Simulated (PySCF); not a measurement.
Run report: CH$_{2}$F$_{2}$, geometry relaxation

- system: CH$_{2}$F$_{2}$ (difluoromethane), SMILES FCF
- method: PBE0-D3(BJ)/def2-SVP geometry optimisation, gas phase (PySCF 2.14.0)

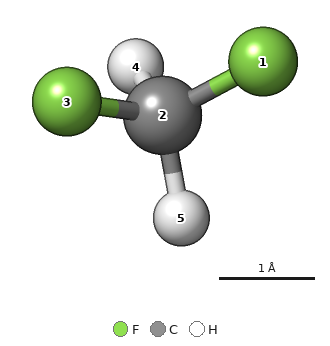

Figure 1. The input geometry (ball-and-stick view, seen at a tilt; atoms are numbered from 1 in the order of the input). Bond lengths as drawn: C–F 1.31 to 1.33 Å and C–H 1.09 to 1.11 Å.

### Input
```
{"job": {"xc": "PBE0", "basis": "def2-SVP", "d3": "d3bj", "grid": 1, "shake": 0.01, "kind": "geom"}, "charge": 0, "multiplicity": 1}
F     -1.041390     0.723940    -0.063140
C     -0.006350    -0.077470    -0.003570
F      1.092410     0.677500     0.012650
H     -0.023960    -0.648170     0.928040
H      0.012870    -0.709760    -0.911870
```

The first line tells a small driver script what to run in PySCF; the rest is the geometry in Å.

Launched with:
```bash
OMP_NUM_THREADS=1 python <driver script> task.json out
```

### Log
```
step   0  E = -238.56123520  max force = 0.029065
step   1  E = -238.56275395  max force = 0.007984
step   2  E = -238.56287290  max force = 0.002954
step   3  E = -238.56288793  max force = 0.001347
step   4  E = -238.56288991  max force = 0.000220
optimisation converged
```

### Trajectory as extended XYZ (Å, eV, eV/Å), 5 frames, from step=0 to step=4
```
5
Properties=species:S:1:pos:R:3:forces:R:3 step=0 energy=-6491.58186
F    -1.0414    0.7239   -0.0631   -1.4946   0.7798  -0.0118
C    -0.0063   -0.0775   -0.0036    0.7881  -0.5045  -0.3408
F     1.0924    0.6775    0.0126    0.8711   0.3206  -0.0547
H    -0.0240   -0.6482    0.9280   -0.1653  -0.4301   0.2665
H     0.0129   -0.7098   -0.9119    0.0007  -0.1659   0.1408
5
Properties=species:S:1:pos:R:3:forces:R:3 step=1 energy=-6491.62319
F    -1.0744    0.8495   -0.0514    0.4106  -0.1990   0.0000
C     0.0182    0.0490   -0.0009   -0.2650   0.1257   0.0856
F     1.1349    0.7997   -0.0068   -0.1734  -0.0236  -0.0152
H    -0.0181   -0.5391    0.9347    0.0162   0.0600  -0.0222
H     0.0179   -0.6101   -0.8860    0.0117   0.0369  -0.0482
5
Properties=species:S:1:pos:R:3:forces:R:3 step=2 energy=-6491.62643
F    -1.0645    0.8482   -0.0520    0.0694  -0.1013   0.0146
C     0.0166    0.0444    0.0010   -0.1519   0.1459  -0.0290
F     1.1247    0.8028   -0.0080    0.0643  -0.0106   0.0102
H    -0.0168   -0.5383    0.9383    0.0093  -0.0101  -0.0015
H     0.0185   -0.6081   -0.8896    0.0088  -0.0239   0.0056
5
Properties=species:S:1:pos:R:3:forces:R:3 step=3 energy=-6491.62683
F    -1.0661    0.8454   -0.0512    0.0276  -0.0226  -0.0011
C     0.0155    0.0464    0.0003   -0.0693   0.0263  -0.0037
F     1.1258    0.8024   -0.0075    0.0331   0.0196  -0.0030
H    -0.0158   -0.5369    0.9372    0.0041  -0.0158   0.0047
H     0.0192   -0.6083   -0.8891    0.0045  -0.0075   0.0030
5
Properties=species:S:1:pos:R:3:forces:R:3 step=4 energy=-6491.62689
F    -1.0669    0.8440   -0.0515    0.0020   0.0014   0.0025
C     0.0147    0.0472    0.0006   -0.0113  -0.0113  -0.0072
F     1.1254    0.8040   -0.0081    0.0063   0.0096   0.0021
H    -0.0148   -0.5376    0.9370    0.0016   0.0018   0.0013
H     0.0200   -0.6086   -0.8882    0.0014  -0.0014   0.0014
```

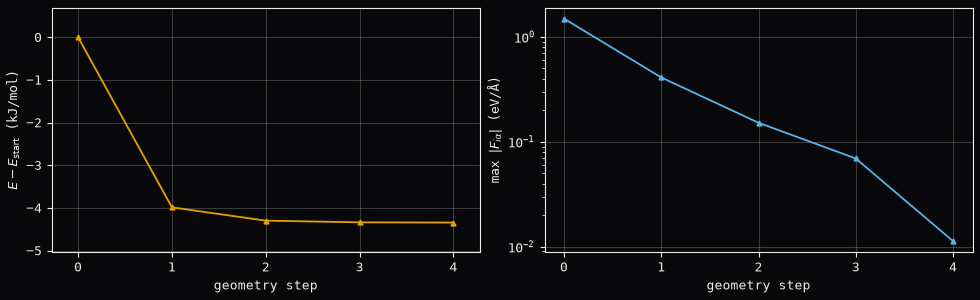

Figure 2. Progress of the relaxation, step by step (steps are counted from 0).

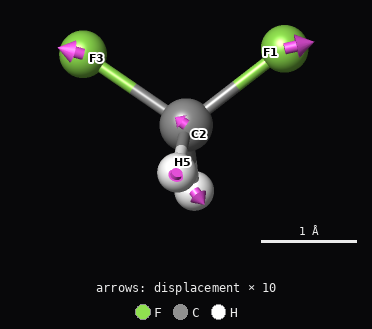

Figure 3. The starting structure with the displacements as pink arrows, magnified 10 times (ball-and-stick view, seen at a tilt). The two geometries are laid on each other by the best rigid fit. F1 moves most after the best rigid fit: 0.032 Å. By element the largest moves are F 0.032 Å, H 0.019 Å, C 0.014 Å. Among the contacts that change: F1–C2 1.310 → 1.344 Å, C2–H4 1.093 → 1.104 Å, C2–F3 1.333 → 1.344 Å. Among the angles that change: H4–C2–H5 113.7° → 111.6°. After 4 geometry steps the energy has fallen by 4.34 kJ/mol. Largest force component: 1.5 eV/Å at the start, 0.011 eV/Å at the end. (Atoms are counted from 1 in the order of the input.)

### Key numbers

| quantity | value |
| --- | --- |
| outcome | converged |
| total energy | −238.562890 hartree |
| dipole moment | 1.80 D |
| point group | C2v |
| hardware | 1 CPU thread, shared host |
| wall time | 3.1 s |
| peak memory | 0.26 GiB |

Hardware: one thread of Arm Neoverse V1. The machine was shared with other jobs.
